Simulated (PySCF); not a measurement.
Run report: Pr⁺, atomic calculation

System: Pr⁺, configuration 1s2 2s2 2p6 3s2 3p6 3d10 4s2 4p6 4d10 4f3 5s2 5p6 5d1, multiplicity 5.
Method: unrestricted MN15, x2c-TZVPPall plus 1 even-tempered diffuse shell per l, spin-free X2C-1e, Gaussian nucleus (PySCF).

**Input**
```python
from pyscf import gto, scf, dft, mp, cc
import basis_set_exchange as bse
mol = gto.M(atom="Pr 0 0 0", charge=1, spin=4, symmetry="D2h",
            basis=gto.basis.parse(bse.get_basis("x2c-TZVPPall", elements=["Pr"], fmt="nwchem", augment_diffuse=1)),
            nucmod="G")
mf = dft.UKS(mol, xc="MN15").sfx2c1e()
mf.irrep_nelec = {'Ag': (10, 9), 'B1g': (2, 2), 'B2g': (2, 2), 'B3g': (2, 2), 'B1u': (4, 4), 'B2u': (6, 4), 'B3u': (5, 4)}
mf.kernel()
```

The script is an equivalent of what the driver set up; the driver started from orbitals of its own, so the log can be shorter than this script's would be, and it computed the properties (radii, ⟨L²⟩, response) afterwards. It held the occupations shell by shell, which the script's counts by irreducible representation don't always enforce.

**Log (extracts)**
```
damping factor = 0
level_shift factor = 0
DIIS = <class 'pyscf.scf.diis.CDIIS'>
diis_start_cycle = 1
diis_space = 10
diis_damp = 0
SCF conv_tol = 1e-09
SCF conv_tol_grad = None
number electrons alpha = 31  beta = 27
XC functionals = MN15
    H. S. Yu, X. He, S. L. Li, and D. G. Truhlar.,  Chem. Sci. 7, 5032-5051 (2016)
    H. S. Yu, X. He, S. L. Li, and D. G. Truhlar.,  Chem. Sci. 7, 5032-5051 (2016)
cycle= 1 E= -9242.64224374255  delta_E= -0.133  |g|= 0.188  |ddm|= 0.744
cycle= 2 E= -9242.6425195221  delta_E= -0.000276  |g|= 0.102  |ddm|= 0.165
cycle= 3 E= -9242.6435106143  delta_E= -0.000991  |g|= 0.0531  |ddm|= 0.0976
cycle= 4 E= -9242.64399757937  delta_E= -0.000487  |g|= 0.00367  |ddm|= 0.0494
cycle= 5 E= -9242.64419835927  delta_E= -0.000201  |g|= 0.00429  |ddm|= 0.0434
cycle= 6 E= -9242.64393274773  delta_E= 0.000266  |g|= 0.00387  |ddm|= 0.0611
cycle= 7 E= -9242.64364665693  delta_E= 0.000286  |g|= 0.00168  |ddm|= 0.152
cycle= 8 E= -9242.64364907211  delta_E= -2.42e-06  |g|= 0.000608  |ddm|= 0.00728
cycle= 9 E= -9242.64364975012  delta_E= -6.78e-07  |g|= 0.000235  |ddm|= 0.0049
cycle= 10 E= -9242.64364984016  delta_E= -9e-08  |g|= 0.00013  |ddm|= 0.00136
cycle= 11 E= -9242.64364984812  delta_E= -7.97e-09  |g|= 3.33e-05  |ddm|= 0.000807
cycle= 12 E= -9242.64364984964  delta_E= -1.52e-09  |g|= 6.6e-06  |ddm|= 0.000147
cycle= 13 E= -9242.64364984979  delta_E= -1.42e-10  |g|= 3.48e-06  |ddm|= 5.72e-05
converged SCF energy = -9242.64364984979  <S^2> = 6.0019553  2S+1 = 5.000782
```

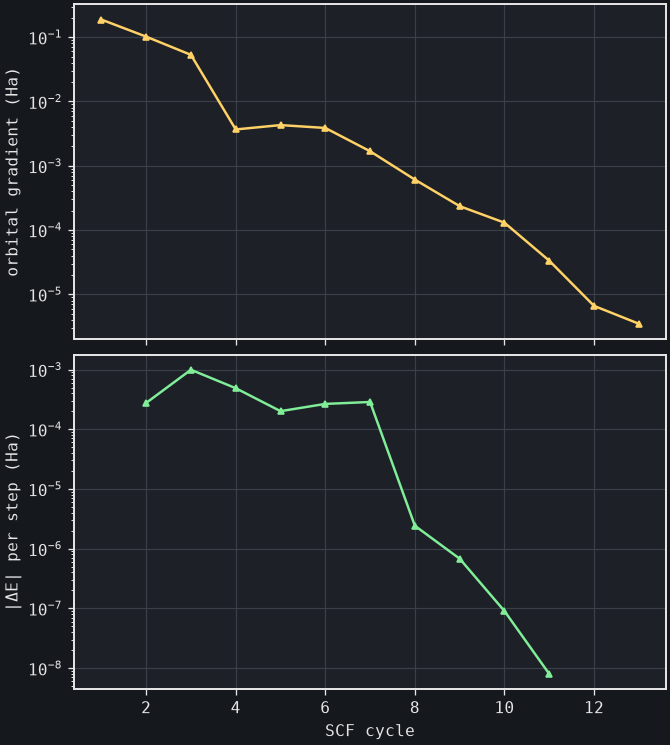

Figure 1. Convergence: orbital gradient and change of the energy from step to step (the smallest changes aren't drawn) against the SCF cycle. The residual falls almost steadily, with no more than small rises or pauses. It goes from 0.19 to 3.5×10⁻⁶ in 13 steps.

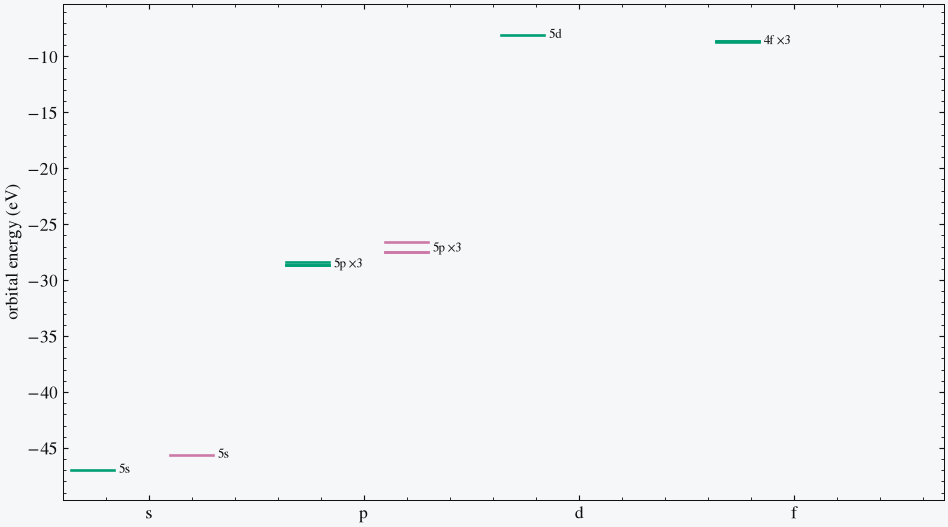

Figure 2. Orbital energies of the mean field, from the top down to −46.9 eV, by angular momentum, α spin at the left of each column and β at the right; ×n counts the orbitals under one label. The highest filled orbital is 5d α at −8.06 eV, the lowest empty one s α at −5.70 eV.

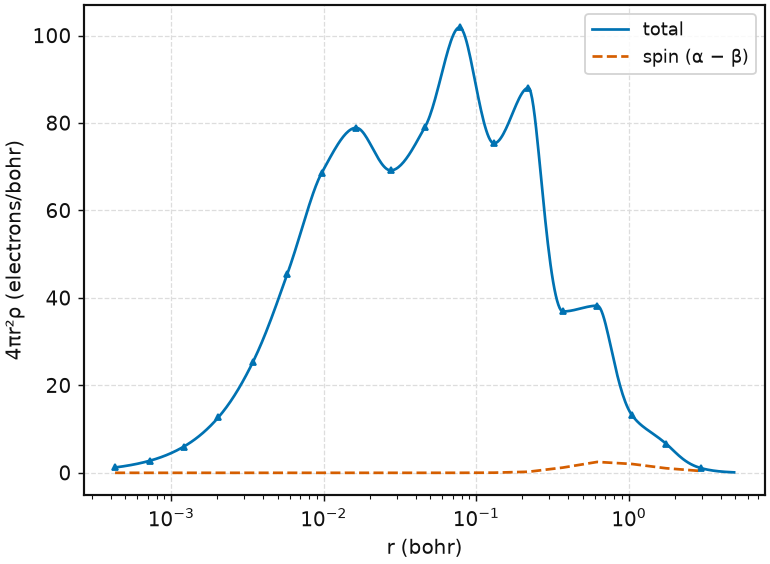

Figure 3. Spherically averaged radial density 4πr²ρ of the mean field and its spin part; markers are the stored points, which are sparse, and the line is a monotone interpolation between them. The largest stored value is 102 electrons/bohr at r = 0.078 bohr. Root-mean-square radii of the shells: 4p 0.705, 4d 0.785, 4f 1.39, 5s 1.61, 5p 1.88, 5d 3.26 bohr.

**Summary**

- outcome: converged
- total energy: −9242.6436 hartree
- ⟨S²⟩: 6.002
- ⟨L²⟩: 39.99
- SCF iterations: 13
- hardware: 1 CPU thread, shared host
- CPU time: 37 s (integrals apart)

**Notes**

Radii and densities are those of the two-component orbitals, without the picture-change correction, so the innermost s shells come out slightly too small (about 1 % for 1s near Z = 40, more for heavier atoms). This is not the ground configuration of the species. ⟨L²⟩ departs from that of the intended term, so the determinant mixes terms.
